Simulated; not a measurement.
**Geometry relaxation, with input and output: GaAsN₂**

- system: GaAsN₂ (slab, 4 atoms in the cell)
- method: DFT PBE+D3(BJ), scalar-relativistic, plane waves, PAW, PAW set soft_1

The input holds or restrains some coordinates. Forces given for the steps count only the free coordinates.

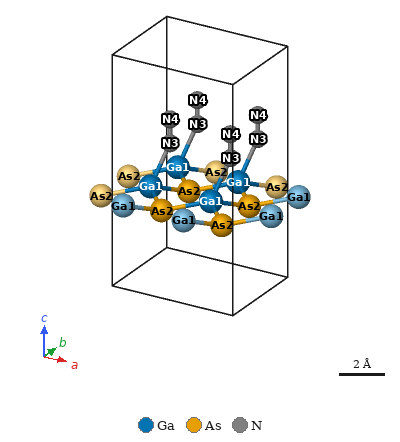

The structure as given in the input (ball-and-stick view of the 2 × 2 repeat of the cell, with the vacuum cut short, seen slightly off an axis; neighbours outside the cell are drawn fainter; atoms are numbered from 1 in the order of the input). An atom can appear more than once, as a periodic image.

### Outcome

```csv
quantity,value
outcome,refused by the program
hardware,"1 thread of Arm Neoverse V1, 24 GiB of memory available, shared host"
```

### Diagnosis

The program refused the input: “invalid value for `relax.constraints`: `sites: []` names no atom of the resolved cell”

### Input file
```yaml
crystal:
  lattice:
    - [4.0241507464, 0.0, 0.0]
    - [-2.0120753732, 3.4850167751, 0.0]
    - [0.0, 0.0, 17.1876032305]
  atoms:
    - { symbol: Ga, position: [0.3333333333, 0.6666666667, 0.2669134939] }
    - { symbol: As, position: [0.6666666667, 0.3333333333, 0.2327258749] }
    - { symbol: "N", position: [0.5555555556, 0.8888888889, 0.3797855433] }
    - { symbol: "N", position: [0.5555555556, 0.8888888889, 0.4437851589] }
basis:
  ecutwfc: 420
kpoints:
  mp_grid: { grid: [9, 9, 1] }
hamiltonian:
  xc: pbe
  pseudopotentials: { kind: paw, paw: { folder: soft_1 } }
  dispersion: d3bj
scf:
  occupations: { method: gaussian, width: 0.05 }
output:
  forces: true
  eigenvalues: true
relax:
  adjacent_minimum: "off"
  f_tol: 0.025
  max_steps: 30
  constraints: [{ sites: [] }, { sites: [2, 3], fix: xy }]
efield:
  axis: 3
  dipole_correction: true
  ramp_width: 0.04
```

Run as:
```bash
dft run input.yaml --threads 1 --pin off --max-ram 3072MiB --backend cpu --events-out ev --progress --plain --runs-dir out
```

### Output
```
Error: invalid value for `relax.constraints`: `sites: []` names no atom of the resolved cell
```

The PBE+D3(BJ) relaxation behind this (4 atoms in its input) lasted 0.08 s of wall time on one thread of Arm Neoverse V1. The machine was shared, and the program was a development build.
